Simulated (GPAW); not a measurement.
# How the plane-wave cutoff moves the magnetism of free-standing square Fe monolayer, spacing 2.822 A

Two starts of free-standing square Fe monolayer, spacing 2.822 A are run at each rung of the plane-wave cutoff. Which rung is enough?

Main program and level: GPAW 26.7.0; PBE; plane waves with GPAW's PAW setups, scalar-relativistic.

## 1. The starting structure

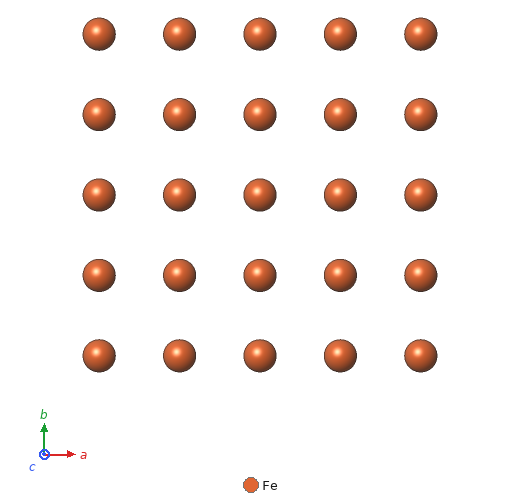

Start, viewed from above; iron orange. 4×4×1 cells are drawn. Some periodic images of atoms are drawn too.

The cell holds 1 atom: 1 Fe. Cell: a = 2.822 Å, b = 2.822 Å, c = 14.000 Å, α = 90.0°, β = 90.0°, γ = 90.0°. model lattice. Vacuum lies along c.

Structure file:

```cif
data_structure
_symmetry_space_group_name_H-M 'P 1'
_symmetry_Int_Tables_number 1
_cell_length_a 2.8220
_cell_length_b 2.8220
_cell_length_c 14.0000
_cell_angle_alpha 90.000
_cell_angle_beta 90.000
_cell_angle_gamma 90.000
_cell_volume 111.49
loop_
_atom_site_label
_atom_site_type_symbol
_atom_site_fract_x
_atom_site_fract_y
_atom_site_fract_z
_atom_site_occupancy
Fe1 Fe 0.00000 0.00000 0.50000 1
```

## 2. Rung 1 (250 eV), start ferro +

The ladder starts at a low cutoff and climbs, to see from where on the results stand still.

order1.py

```python
import json
import numpy as np
from ase import Atoms
from ase.parallel import paropen, parprint
from gpaw import GPAW

atoms = Atoms(['Fe'],
    cell=[[2.822, 0.0, 0.0],
         [0.0, 2.822, 0.0],
         [0.0, 0.0, 14.0]],
    scaled_positions=[[0.0, 0.0, 0.5]],
    pbc=True,
    magmoms=[2.8])
atoms.calc = GPAW(mode={'name': 'pw', 'ecut': 250},
    xc='PBE',
    kpts={'size': (10, 10, 1), 'gamma': True},
    occupations={'name': 'fermi-dirac', 'width': 0.05},
    convergence={'density': 1e-05, 'energy': 1e-05},
    maxiter=200,
    txt='order1.txt')
e = atoms.get_potential_energy(force_consistent=True)
res = {'free_energy': e, 'energy_sigma0': atoms.get_potential_energy(), 'fermi_energy': atoms.calc.get_fermi_level()}
res['moments'] = atoms.get_magnetic_moments().tolist()
res['total'] = atoms.get_magnetic_moment()
parprint('site moments (muB):', np.round(res['moments'], 3))
parprint(f"total moment: {res['total']:.3f} muB")
parprint(f'free energy: {e:.6f} eV')
atoms.calc.write('order1.gpw')
with paropen('results.json', 'w') as f:
    json.dump(res, f)
```

Command:

```bash
$ OMP_NUM_THREADS=1 python3 order1.py > order1.log
```

What it wrote:

```text
site moments (muB): [3.076]
total moment: 3.284 muB
free energy: -6.110982 eV

--- order1.txt ---
Input parameters:
  mode=PW(ecut=250),
  convergence={'density': 1e-05, 'energy': 1e-05},
  kpts=MonkhorstPack(size=(10, 10, 1), gamma=True),
  maxiter=200,
  occupations=Occupations(name='fermi-dirac', width=0.05),
  xc=XC(name='PBE')

Diagonalizing LCAO Hamiltonian
Converting LCAO to pw mode
   .------.
  /|      |
 * |      |
 | |      |
 | |      |
 | |      |
 | |      |
 | |      |
 | |      |
 | |      |
 Fe|      |
 | |      |
 | |      |
 | |      |
 | |      |
 | |      |
 | |      |
 | .------.
 |/      /
 *------*

Atoms  # Å, Bohr magnetons
|   | symbol |        x |        y |        z |    initial magnetic moments |
|---|--------|----------|----------|----------|-----------------------------|
| 0 |     Fe | 0.000000 | 0.000000 | 7.000000 | ( 0.0000,  0.0000,  2.8000) |

Unit cell  # Å
| periodic |        x |        y |         z |   lengths |    angles |
|----------|----------|----------|-----------|-----------|-----------|
|      yes | 2.822000 | 0.000000 |  0.000000 |  2.822000 | 90.000000 |
|      yes | 0.000000 | 2.822000 |  0.000000 |  2.822000 | 90.000000 |
|      yes | 0.000000 | 0.000000 | 14.000000 | 14.000000 | 90.000000 |

Number of symmetries: 16

BZ-sampling:
  Number of BZ points: 100
  Number of IBZ points: 21

  Monkhorst-Pack size: [10, 10, 1]
  Monkhorst-Pack shift: [0.05, 0.05, 0.0]

Plane wave coefficients: 1017
Cutoff: 250.0 eV

Spin-components: 2 (collinear spins)
Bands:           9
Projectors:      6
Spin-degeneracy: 1
Datatype:        complex128

Parallelization:
  kpt:    1
  domain: 1
  band:   1

Density:
  Valence electrons: 8.0
  Components: 2
  Grid points: [12 12 54]
  Charge: 0.0  # |e|

Potential:
  Grid points: [12 12 54]

[... setups left out ...]
Reference energy: -34619.454600  # eV

eigensolver:
  PPCG
  Converge bands: occupied
  niter=2

density mixing:
  MSR1-Mixer
  Pratt-step length: 0.05
  Maximum mixing coefficient: 0.75
  Old densities: 10
  SVD Regularization: 0.005
  Good broyden scale: 1.0
  Trust region scale: 1.0
  Backstep threshold: 4.0
  History deletion threshold: 6.0
  Fourier metric: weight=20.0, sigma=0.015

occupation numbers:
  Fermi-Dirac:
    width: 0.0500  # eV

poisson solver:
  ecut: 2000.0  # eV

xc functional:
  name: PBE with 2 nearest neighbor stencil

convergence criteria:
- Maximum integral of absolute [dens]ity change: 1e-05 electrons / valence electron
- Maximum [total energy] change in last 3 cyles: 1e-05 eV / valence electron
- Maximum integral of absolute [eigenst]ate change: 4e-08 eV^2 / valence electron
maximum number of iterations: 200

SCF iterations
|iter     |      energy | eigst |  dens |  magmom |
|---------|-------------|-------|-------|---------|
|iter:   1|       0s |   -6.327299 | -0.43 |       |  +2.8049|
|iter:   2|       1s |   -6.169066 | -1.72 | -0.71 |  +2.8145|
|iter:   3|       2s |   -6.027328 | -1.51 | -0.77 |  +3.0144|
|iter:   4|       3s |   -6.075031 | -1.88 | -1.04 |  +3.2004|
|iter:   5|       3s |   -6.097367 | -2.56 | -1.41 |  +3.2916|
|iter:   6|       4s |   -6.099764 | -3.46 | -1.92 |  +3.3015|
|iter:   7|       5s |   -6.099960 | -4.24 | -2.28 |  +3.2955|
|iter:   8|       6s |   -6.099998 | -5.37 | -2.86 |  +3.2891|
|iter:   9|       6s |   -6.100012c| -6.05 | -3.26 |  +3.2860|
|iter:  10|       7s |   -6.100009c| -6.52 | -3.53 |  +3.2839|
|iter:  11|       8s |   -6.100009c| -7.50c| -4.47 |  +3.2838|
|iter:  12|       8s |   -6.100010c| -7.57c| -4.72 |  +3.2837|
|iter:  13|       9s |   -6.100010c| -8.25c| -5.39c|  +3.2837|

Converged in 13 steps
Energy contributions relative to reference atoms: (reference = -34619.454600)

Energy contributions:
  Kinetic:           7.278498
  Coulomb:          -6.202298
  Zero:              0.352518
  External:          0.000000
  Xc:               -7.517755
  Entropy:          -0.021944
  Spinorbit:         0.000000
  ----------------------------
  Free energy:      -6.110982
  Extrapolated:     -6.100010

dipole moment: (-6.821680, -6.821680, -0.000069)  # |e|*Ang

Total magnetic moment: (0.000000, 0.000000, 3.283708)

Local magnetic moments
|        x |        y |        z |
|----------|----------|----------|
| 0.000000 | 0.000000 | 3.075584 |  # Fe   0

Fermi level: -2.350
Eigenvalues  # (at kpt = [0.000, 0.000, 0.000])
| band index |      eig [eV] | occ [0-1] |      eig [eV] | occ [0-1] |
|------------|---------------|-----------|---------------|-----------|
|          0 |        -7.029 |     1.000 |        -6.401 |     1.000 |
|          1 |        -5.442 |     1.000 |        -3.194 |     1.000 |
|          2 |        -5.414 |     1.000 |        -2.148 |     0.017 |
|          3 |        -4.476 |     1.000 |        -1.550 |     0.000 |
|          4 |        -4.476 |     1.000 |        -1.524 |     0.000 |
|          5 |        -4.127 |     1.000 |        -1.524 |     0.000 |
|          6 |        -1.912 |     0.000 |        -0.608 |     0.000 |
|          7 |         1.135 |     0.000 |         1.258 |     0.000 |
|          8 |         2.308 |     0.000 |         2.373 |     0.000 |

No gap
No difference between direct/indirect transitions
```

Wall time 12 s (1 MPI rank of AMD EPYC 7R43, shared host); peak memory 0.14 GiB.

Spin moment in the augmentation sphere by atom:

| atom | spin moment in the augmentation sphere (μB) |
| --- | --- |
| Fe1 | 3.08 |

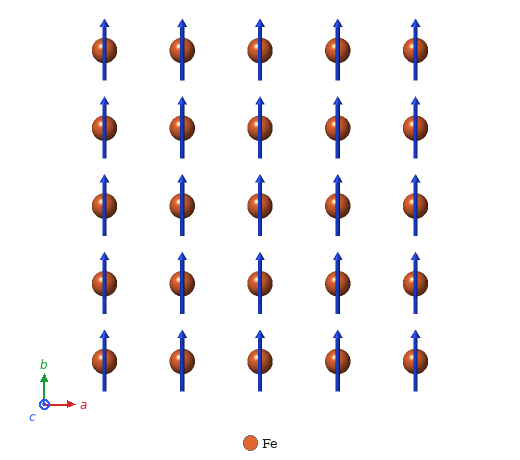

Spin moment in the augmentation sphere as arrows, the longest 3.08 μB. Up and down stand for the sign. Arrows give size and sign along the axis of quantisation, drawn up and down the page. 4×4×1 cells are drawn. Some periodic images of atoms are drawn too.

Numbers from this step:

| Quantity | Value |
| --- | --- |
| magnetization | 3.284 μB |
| final state | ferromagnetic |

After 13 cycles the largest moment stands at 3.08 μB.

## 3. Rung 1 (250 eV), start antiferro q=(0,1/2,0) +-

The second start gives the energy difference between the two end states, the quantity that is followed up the ladder. Its q is in fractions of the reciprocal vectors of the first run's cell.

order2.py is the script of step 2 with these lines changed:

```diff
@@ -6,12 +6,13 @@
 
-atoms = Atoms(['Fe'],
+atoms = Atoms(['Fe', 'Fe'],
     cell=[[2.822, 0.0, 0.0],
-         [0.0, 2.822, 0.0],
+         [0.0, 5.644, 0.0],
          [0.0, 0.0, 14.0]],
-    scaled_positions=[[0.0, 0.0, 0.5]],
+    scaled_positions=[[0.0, 0.0, 0.5],
+         [0.0, 0.5, 0.5]],
     pbc=True,
-    magmoms=[2.8])
+    magmoms=[2.8, -2.8])
 atoms.calc = GPAW(mode={'name': 'pw', 'ecut': 250},
     xc='PBE',
-    kpts={'size': (10, 10, 1), 'gamma': True},
+    kpts={'size': (10, 5, 1), 'gamma': True},
     occupations={'name': 'fermi-dirac', 'width': 0.05},
@@ -19,3 +20,3 @@
     maxiter=200,
-    txt='order1.txt')
+    txt='order2.txt')
 e = atoms.get_potential_energy(force_consistent=True)
@@ -27,3 +28,3 @@
 parprint(f'free energy: {e:.6f} eV')
-atoms.calc.write('order1.gpw')
+atoms.calc.write('order2.gpw')
 with paropen('results.json', 'w') as f:
```

Command:

```bash
$ OMP_NUM_THREADS=1 python3 order2.py > order2.log
```

What it wrote:

```text
site moments (muB): [ 3.025 -3.025]
total moment: 0.000 muB
free energy: -11.935955 eV

--- order2.txt ---
Input parameters:
  mode=PW(ecut=250),
  convergence={'density': 1e-05, 'energy': 1e-05},
  kpts=MonkhorstPack(size=(10, 5, 1), gamma=True),
  maxiter=200,
  occupations=Occupations(name='fermi-dirac', width=0.05),
  xc=XC(name='PBE')

Diagonalizing LCAO Hamiltonian
Converting LCAO to pw mode
    .------.
   /|      |
  / |      |
 *  |      |
 |  |      |
 |  |      |
 |  |      |
 |  |      |
 |  |      |
 |  |      |
 | Fe      |
 Fe |      |
 |  |      |
 |  |      |
 |  |      |
 |  |      |
 |  |      |
 |  .------.
 | /      /
 |/      /
 *------*

Atoms  # Å, Bohr magnetons
|   | symbol |        x |        y |        z |    initial magnetic moments |
|---|--------|----------|----------|----------|-----------------------------|
| 0 |     Fe | 0.000000 | 0.000000 | 7.000000 | ( 0.0000,  0.0000,  2.8000) |
| 1 |     Fe | 0.000000 | 2.822000 | 7.000000 | ( 0.0000,  0.0000, -2.8000) |

Number of symmetries: 8

BZ-sampling:
  Number of BZ points: 50
  Number of IBZ points: 18

  Monkhorst-Pack size: [10, 5, 1]
  Monkhorst-Pack shift: [0.05, 0.0, 0.0]

Plane wave coefficients: 2024
Cutoff: 250.0 eV

Spin-components: 2 (collinear spins)
Bands:           14
Projectors:      12
Spin-degeneracy: 1
Datatype:        complex128

Parallelization:
  kpt:    1
  domain: 1
  band:   1

Density:
  Valence electrons: 16.0
  Components: 2
  Grid points: [12 21 54]
  Charge: 0.0  # |e|

Potential:
  Grid points: [12 21 54]

[... setups left out ...]
Reference energy: -69238.909200  # eV

convergence criteria:
[...]
|iter:  21|      34s |  -11.916541 | -6.61 | -3.82 |  +0.0012|
|iter:  22|      36s |  -11.916535c| -7.31 | -3.95 |  +0.0007|
|iter:  23|      38s |  -11.916548c| -7.17 | -4.12 |  +0.0002|
|iter:  24|      39s |  -11.916555c| -7.98c| -4.62 |  +0.0001|
|iter:  25|      40s |  -11.916555c| -8.43c| -5.03c|  +0.0001|

Converged in 25 steps
Energy contributions relative to reference atoms: (reference = -69238.909200)

Energy contributions:
  Kinetic:          15.984946
  Coulomb:         -13.221696
  Zero:              0.698757
  External:          0.000000
  Xc:              -15.359162
  Entropy:          -0.038801
  Spinorbit:         0.000000
  ----------------------------
  Free energy:     -11.935955
  Extrapolated:    -11.916555

dipole moment: (-13.660494, -13.660534, -0.000138)  # |e|*Ang

Total magnetic moment: (0.000000, 0.000000, 0.000073)

Local magnetic moments
|        x |        y |         z |
|----------|----------|-----------|
| 0.000000 | 0.000000 |  3.025232 |  # Fe   0
| 0.000000 | 0.000000 | -3.025045 |  # Fe   1

Fermi level: -2.230
Eigenvalues  # (at kpt = [0.000, 0.000, 0.000])
| band index |      eig [eV] | occ [0-1] |      eig [eV] | occ [0-1] |
|------------|---------------|-----------|---------------|-----------|
|          0 |        -6.782 |     1.000 |        -6.782 |     1.000 |
|          1 |        -5.521 |     1.000 |        -5.521 |     1.000 |
|          2 |        -5.450 |     1.000 |        -5.449 |     1.000 |
|          3 |        -4.995 |     1.000 |        -4.995 |     1.000 |
|          4 |        -4.533 |     1.000 |        -4.532 |     1.000 |
[...]
|         10 |        -1.752 |     0.000 |        -1.753 |     0.000 |
|         11 |        -1.709 |     0.000 |        -1.710 |     0.000 |
|         12 |        -0.862 |     0.000 |        -0.863 |     0.000 |
|         13 |         0.269 |     0.000 |         0.269 |     0.000 |

No gap
No difference between direct/indirect transitions
```

The job ended after 46 s (1 MPI rank; peak memory 0.17 GiB).

Spin moment in the augmentation sphere by atom:

| atom | spin moment in the augmentation sphere (μB) |
| --- | --- |
| Fe1 | 3.03 |
| Fe2 | -3.03 |

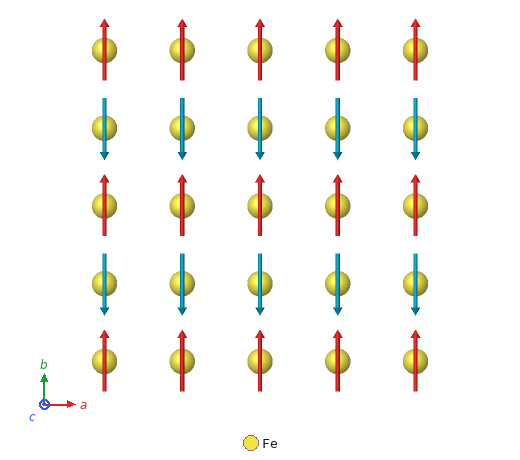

Spin moment in the augmentation sphere as arrows, the longest 3.03 μB. Up and down stand for the sign. Arrows give size and sign along the axis of quantisation, drawn up and down the page. The two directions have two colours. 4×2×1 cells are drawn. Some periodic images of atoms are drawn too.

Numbers from this step:

- magnetization: 0 μB
- final state: antiferromagnetic

This start lies +143.0 meV a seeded atom from the first; its largest moment is 3.03 μB.

## 4. Rung 2 (325 eV), start ferro +

order1.py is the script of step 2 with these lines changed:

```diff
@@ -13,3 +13,3 @@
     magmoms=[2.8])
-atoms.calc = GPAW(mode={'name': 'pw', 'ecut': 250},
+atoms.calc = GPAW(mode={'name': 'pw', 'ecut': 325},
     xc='PBE',
```

Command:

```bash
$ OMP_NUM_THREADS=1 python3 order1.py > order1.log
```

What it wrote:

```text
site moments (muB): [3.077]
total moment: 3.286 muB
free energy: -6.174087 eV

--- order1.txt ---
Input parameters:
  mode=PW(ecut=325),
  convergence={'density': 1e-05, 'energy': 1e-05},
  kpts=MonkhorstPack(size=(10, 10, 1), gamma=True),
  maxiter=200,
  occupations=Occupations(name='fermi-dirac', width=0.05),
  xc=XC(name='PBE')

Diagonalizing LCAO Hamiltonian
Converting LCAO to pw mode
   .------.
  /|      |
[...]
|          3 |        -4.478 |     1.000 |        -1.551 |     0.000 |
|          4 |        -4.478 |     1.000 |        -1.522 |     0.000 |
|          5 |        -4.132 |     1.000 |        -1.522 |     0.000 |
|          6 |        -1.911 |     0.000 |        -0.607 |     0.000 |
|          7 |         1.165 |     0.000 |         1.272 |     0.000 |
|          8 |         2.334 |     0.000 |         2.374 |     0.000 |

No gap
No difference between direct/indirect transitions


[key lines of the parts left out:]
Free energy:      -6.174087
Converged in 13 steps
dipole moment: (-6.819568, -6.819568, -0.000069)  # |e|*Ang
Fermi level: -2.350
```

Run time: 15 s. Hardware: 1 MPI rank; peak memory 0.16 GiB.

Read from the output:

* magnetization: 3.286 μB
* final state: ferromagnetic
* largest moment: 3.077 μB

The largest moment is that of rung 1, at 1.2 times its CPU time.

## 5. Rung 2 (325 eV), start antiferro q=(0,1/2,0) +-

order2.py is the script of step 3 with these lines changed:

```diff
@@ -14,3 +14,3 @@
     magmoms=[2.8, -2.8])
-atoms.calc = GPAW(mode={'name': 'pw', 'ecut': 250},
+atoms.calc = GPAW(mode={'name': 'pw', 'ecut': 325},
     xc='PBE',
```

Command:

```bash
$ OMP_NUM_THREADS=1 python3 order2.py > order2.log
```

What it wrote:

```text
site moments (muB): [ 3.025 -3.025]
total moment: 0.000 muB
free energy: -12.063082 eV

--- order2.txt ---
Input parameters:
  mode=PW(ecut=325),
  convergence={'density': 1e-05, 'energy': 1e-05},
  kpts=MonkhorstPack(size=(10, 5, 1), gamma=True),
  maxiter=200,
  occupations=Occupations(name='fermi-dirac', width=0.05),
  xc=XC(name='PBE')

Diagonalizing LCAO Hamiltonian
Converting LCAO to pw mode
    .------.
[...]
|          3 |        -4.995 |     1.000 |        -4.995 |     1.000 |
|          4 |        -4.532 |     1.000 |        -4.532 |     1.000 |
[...]
|         10 |        -1.751 |     0.000 |        -1.751 |     0.000 |
|         11 |        -1.713 |     0.000 |        -1.713 |     0.000 |
|         12 |        -0.858 |     0.000 |        -0.858 |     0.000 |
|         13 |         0.269 |     0.000 |         0.269 |     0.000 |

No gap
No difference between direct/indirect transitions


[key lines of the parts left out:]
Free energy:     -12.063082
Converged in 21 steps
dipole moment: (-13.656073, -13.656101, -0.000138)  # |e|*Ang
Fermi level: -2.229
```

Wall time 45 s (1 MPI rank); peak memory 0.2 GiB.

This step gave:

| Quantity | Value |
| --- | --- |
| magnetization | 0 μB |
| final state | antiferromagnetic |
| largest moment | 3.025 μB |

This start lies +142.5 meV a seeded atom from the first, a change of -0.5 meV since rung 1; its largest moment is 3.03 μB.

## 6. Rung 3 (400 eV), start ferro +

order1.py is the script of step 4 with these lines changed:

```diff
@@ -13,3 +13,3 @@
     magmoms=[2.8])
-atoms.calc = GPAW(mode={'name': 'pw', 'ecut': 325},
+atoms.calc = GPAW(mode={'name': 'pw', 'ecut': 400},
     xc='PBE',
```

Command:

```bash
$ OMP_NUM_THREADS=1 python3 order1.py > order1.log
```

What it wrote:

```text
site moments (muB): [3.078]
total moment: 3.276 muB
free energy: -6.311352 eV

--- order1.txt ---
Input parameters:
  mode=PW(ecut=400),
  convergence={'density': 1e-05, 'energy': 1e-05},
  kpts=MonkhorstPack(size=(10, 10, 1), gamma=True),
  maxiter=200,
  occupations=Occupations(name='fermi-dirac', width=0.05),
  xc=XC(name='PBE')

Diagonalizing LCAO Hamiltonian
Converting LCAO to pw mode
   .------.
  /|      |
[...]
|          3 |        -4.479 |     1.000 |        -1.552 |     0.000 |
|          4 |        -4.479 |     1.000 |        -1.526 |     0.000 |
|          5 |        -4.142 |     1.000 |        -1.526 |     0.000 |
|          6 |        -1.905 |     0.000 |        -0.615 |     0.000 |
|          7 |         1.186 |     0.000 |         1.291 |     0.000 |
|          8 |         2.342 |     0.000 |         2.371 |     0.000 |

No gap
No difference between direct/indirect transitions


[key lines of the parts left out:]
Free energy:      -6.311352
Converged in 13 steps
dipole moment: (-6.815071, -6.815071, -0.000069)  # |e|*Ang
Fermi level: -2.349
```

The job ended after 16 s (1 MPI rank; peak memory 0.16 GiB).

Read from the output:

* magnetization: 3.276 μB
* final state: ferromagnetic
* largest moment: 3.078 μB

The largest moment is that of rung 2, at 1.1 times its CPU time.

## 7. Rung 3 (400 eV), start antiferro q=(0,1/2,0) +-

order2.py is the script of step 5 with these lines changed:

```diff
@@ -14,3 +14,3 @@
     magmoms=[2.8, -2.8])
-atoms.calc = GPAW(mode={'name': 'pw', 'ecut': 325},
+atoms.calc = GPAW(mode={'name': 'pw', 'ecut': 400},
     xc='PBE',
```

Command:

```bash
$ OMP_NUM_THREADS=1 python3 order2.py > order2.log
```

What it wrote:

```text
site moments (muB): [ 3.03 -3.03]
total moment: 0.000 muB
free energy: -12.336757 eV

--- order2.txt ---
Input parameters:
  mode=PW(ecut=400),
  convergence={'density': 1e-05, 'energy': 1e-05},
  kpts=MonkhorstPack(size=(10, 5, 1), gamma=True),
  maxiter=200,
  occupations=Occupations(name='fermi-dirac', width=0.05),
  xc=XC(name='PBE')

Diagonalizing LCAO Hamiltonian
Converting LCAO to pw mode
    .------.
[...]
|          3 |        -4.990 |     1.000 |        -4.991 |     1.000 |
|          4 |        -4.537 |     1.000 |        -4.537 |     1.000 |
[...]
|         10 |        -1.748 |     0.000 |        -1.748 |     0.000 |
|         11 |        -1.704 |     0.000 |        -1.704 |     0.000 |
|         12 |        -0.861 |     0.000 |        -0.861 |     0.000 |
|         13 |         0.277 |     0.000 |         0.277 |     0.000 |

No gap
No difference between direct/indirect transitions


[key lines of the parts left out:]
Free energy:     -12.336757
Converged in 23 steps
dipole moment: (-13.647761, -13.647791, -0.000138)  # |e|*Ang
Fermi level: -2.227
```

The job ended after 68 s (1 MPI rank; peak memory 0.23 GiB).

Read from the output:

```
magnetization  : 0 μB
final state    : antiferromagnetic
largest moment : 3.030 μB
```

This start lies +143.0 meV a seeded atom from the first, a change of +0.4 meV since rung 2; its largest moment is 3.03 μB.

[end of part 1 of 2]

[Logs and program files are shortened in this print: banners, set-up blocks, solver, clock and traceback lines can be left out without a mark of their own.]

[Logs are printed without paths, hosts, clocks, repeated set-up lines and the standing remarks that a program may print on its own settings, such as how far it seeks lower states.]

[Hosts, paths, dates, database ids (printed as entryN), source tags and the programs' standing remarks are cut or masked in the printed files.]

[Where a cell is said to come from a database of computed structures, the database is the Materials Project.]
